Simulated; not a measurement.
# PtSSe/PtSSe (1T bilayer): the gap up the ladder of methods, part 2 of 2

Wanted: a ladder of band gaps for PtSSe/PtSSe (1T bilayer), from density functionals to G0W0.

Density functionals, hybrids and G0W0, plane waves, PAW. Known limits of the many-body steps: finite bands, screening cutoff and k mesh; no spin-orbit coupling in G0W0; no spin polarisation.

So far. Step 3 (PBEsol+SOC on the 6×6×1 mesh): Over mesh and listed points the gap is 0.817 eV, from k = (0.100, 0.100, 0.000) to k = (0.250, 0.000, 0.000). The least direct gap found is 1.012 eV, at k = (0.200, 0.000, 0.000). On the 6×6×1 mesh alone the same run gives 1.007 eV, so that mesh misses an edge of PBEsol+SOC: 1.007 − 0.817 = +0.190 eV.

**5. G0W0@PBEsol, 6×6×1 mesh, 657 empty bands, screening to 75 eV, PAW set soft_1 files**

G0W0 replaces the xc potential by a self-energy built once from the orbitals of the start. Levels are corrected in the window of bands that the input names, at points of the mesh.

This step: G0W0 on PBEsol, plane waves, PAW; PAW set soft_1.

Input file input.yaml:

```yaml
crystal:
  lattice:
    - [3.5881508399, 0.0, 0.0]
    - [-1.7940754199, 3.10742978, 0.0]
    - [0.0, 0.0, 40.0]
  atoms:
    - { symbol: Pt, position: [0.0, 0.0, 0.4286556576] }
    - { symbol: S, position: [0.3333333333, 0.6666666667, 0.4586162139] }
    - { symbol: Se, position: [0.6666666667, 0.3333333333, 0.3951504528] }
    - { symbol: Pt, position: [0.6666666667, 0.3333333333, 0.5713443424] }
    - { symbol: S, position: [0.3333333333, 0.6666666667, 0.5413837861] }
    - { symbol: Se, position: [0.0, 0.0, 0.6048495472] }
  periodic: [true, true, false]
kpoints:
  mp_grid: { grid: [6, 6, 1] }
hamiltonian:
  xc: pbesol
  pseudopotentials: { kind: paw, paw: { folder: soft_1 }, xc_functional: pbe }
scf:
  occupations: { method: fixed }
  convergence: { dr2_threshold: 1.0e-10 }
gw:
  n_empty_bands: 657
  ecut_chi: 75.0
  qp_bands: [v2, c2]
  qp_kpoints: band_edges
  screening: { model: contour_deformation }
```

Run with:

```console
$ dft run input.yaml --threads 8 --pin off --max-ram 17510MiB --backend cpu --events-out ev --progress --plain --runs-dir out
```

Numbers of over 12 decimals in the logs are rounded to 6 here.

What it wrote:

```text
[...]
Crystal: 6 atoms, lattice volume = 445.997 Å³
Basis set: ecut = 420 eV, 8575 PW (Γ)
Bands: 48, of which v1, the nominal top of the filled ones, is band 40 counted from 1 (39 counted from 0)
Symmetry: 12 space group operations
[...]
k-points: 7 of 36
[...]
1    42     -3.6824   -16.2816    -2.8339   -19.6688  0.7206    -3.1142    -3.1291  root
[...]
6    39     -6.6502   -26.0274     3.7354   -22.0841  0.6844    -6.8611    -6.8581  root
     6    40     -6.1308   -25.1331     3.2026   -21.7567  0.6984    -6.3063    -6.3047  root
     6    41     -4.0823   -16.3550    -2.9855   -19.8939  0.7204    -3.5157    -3.5290  root
     6    42     -3.7738   -15.5172    -3.0864   -19.1401  0.7118    -3.2223    -3.2373  root
[key lines of the parts left out:]
SCF converged after 14 iterations
Free energy (F): -37391.158935 eV
Fermi energy:    -5.074489 eV
```

Run time: 5.1 min. Hardware: 8 threads of Arm Neoverse V1, shared host; peak memory 8.9 GiB; 39 min of CPU time.

This step gave:

* bands summed: 697
* plane waves in the screening matrix: 711
* G0W0 gap over the corrected points: 1.705 eV
* k of the valence top: 0, 0.1667, 0
* k of the conduction bottom: 0.3333, 0.3333, 0
* starting gap on the mesh: 0.9921 eV
* Z at the valence top: 0.7117
* Z at the conduction bottom: 0.7204
* least direct G0W0 gap over the corrected points: 1.863 eV

Over 6 of 7 irreducible mesh points the G0W0 gap is 1.705 eV, from k = (0.000, 0.167, 0.000) to k = (0.333, 0.333, 0.000). The PBEsol gap of this run on the mesh is 0.992 eV. The two states that bound the G0W0 gap lie that far apart at the start, so the correction of the gap is 1.705 − 0.992 = +0.713 eV.

**6. All levels together**

Each gap is the least one over the points named; times are wall times on shared hosts, not benchmarks. A G0W0 time includes the run's own self-consistent start. Runs with listed points see these and the mesh alone, so an edge that moves elsewhere is missed. Rows marked * are further runs, not shown as steps, whose inputs differ from the G0W0 step on the same start in the columns given; solver thresholds can differ too.

```tsv
level	mesh	files, cutoff	bands summed, screening	points	gap (eV)	valence top	conduction bottom	least direct gap (eV)	time
PBEsol	6×6×1	soft_1 PAW, 420 eV	-	mesh and path	0.792	(0.100, 0.100, 0.000)	(0.250, 0.000, 0.000)	1.012	4.7 s
PBEsol+SOC	6×6×1	soft_1 PAW, 420 eV	-	mesh and listed points	0.817	(0.100, 0.100, 0.000)	(0.250, 0.000, 0.000)	1.012	24 s
HSE06	6×6×1	soft_1 PAW, 420 eV	-	mesh and listed points	1.544	(0.100, 0.100, 0.000)	(0.250, 0.000, 0.000)	1.746	1.7 min
G0W0@PBEsol*	6×6×1	soft_1 PAW, 420 eV	305, 41 eV	6 of 7 irreducible mesh points	1.635	(0.000, 0.167, 0.000)	(0.333, 0.333, 0.000)	1.795	63 s
G0W0@PBEsol	6×6×1	soft_1 PAW, 420 eV	697, 75 eV	6 of 7 irreducible mesh points	1.705	(0.000, 0.167, 0.000)	(0.333, 0.333, 0.000)	1.863	5.1 min
```

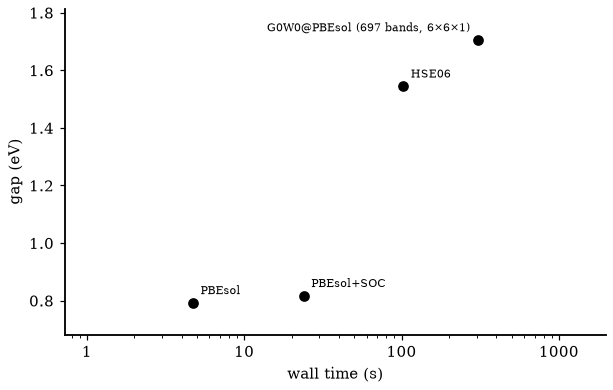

Gap against wall time for the runs shown as steps.

**7. Summary of results**

* PBEsol, over mesh and path: 0.792 eV
* PBEsol+SOC, over mesh and listed points: 0.817 eV
* HSE06, over mesh and listed points: 1.544 eV
* G0W0@PBEsol (697 bands, 6×6×1), over 6 of 7 irreducible mesh points: 1.705 eV
* known limits: finite bands, screening cutoff and k mesh; no spin-orbit coupling in G0W0; no spin polarisation

What this shows: The rows run from 0.792 eV (PBEsol) to 1.705 eV (G0W0@PBEsol (697 bands, 6×6×1)). They differ in bands and screening cutoff of G0W0 and the points over which the gap was sought as well as in level, so only pairs that share these are like for like. PBEsol+SOC against PBEsol: 0.817 − 0.792 = +0.025 eV, with the same mesh, set of files (read in its fully relativistic form for the spin-orbit run) and cutoff, and both edges at the same k points. The spin-orbit run sees mesh and listed points alone, so its gap is an upper bound: the coupling can move an edge off these points, and the change over the zone, its sign included where it is small, is not known. HSE06 against PBEsol: 1.544 − 0.792 = +0.752 eV, with the same mesh, files and cutoff, and both edges at the same k points. G0W0@PBEsol (697 bands, 6×6×1) moves the gap of its own start on the mesh by 1.705 − 0.992 = +0.713 eV, between the same two levels. Over mesh and path, PBEsol puts the valence top at k = (0.100, 0.100, 0.000) and conduction bottom at k = (0.250, 0.000, 0.000), where no G0W0 correction was computed. The G0W0 gap over the whole zone is therefore not known from this run; at its settings it can only be equal to or under the 1.705 eV found, and no correction is carried over from another point. For the start itself the gap is 0.792 eV over mesh and path and 0.992 eV on the mesh of the G0W0 run. What spin-orbit coupling does to the G0W0 levels was not computed, so no sum with the G0W0 gap is formed. For G0W0@PBEsol: from 305 bands and 41 eV to 697 bands and 75 eV the gap moves by 1.705 − 1.635 = +0.070 eV; bands and screening cutoff rise together, so their parts are not told apart. Two runs can't test a law of convergence, so the limit is not known. The G0W0 runs are scalar-relativistic. The runs have no spin polarisation, and the cell holds Pt; whether a magnetic state lies lower is not shown here. Where d states form a band edge, one-shot GW is known to depend on its start; the orbital character of the edges was not analysed here. No pair of G0W0 runs that differ in the mesh alone is shown (6×6×1 is a supercell whose nearest images lie 22 Å apart), so the error from the mesh is not known here. G0W0 is shown with one set of atomic data (soft_1 PAW), so the error from the files is not known here.

[Paths, hosts, dates, memory and timing lines, banners, echoed tables and standing remarks are left out of the program output.]

[Logs are printed without paths, hosts, clocks, repeated set-up lines and the standing remarks that a program may print on its own settings, such as how far it seeks lower states.]

[Runs of the session that timed out or met a known fault of the program may be left out.]

[Cells called generated may have been cut or substituted from an entry of the Crystallography Open Database or the Materials Project.]

[Hosts, paths, dates, database ids (printed as entryN), source tags and the programs' standing remarks are cut or masked in the printed files.]
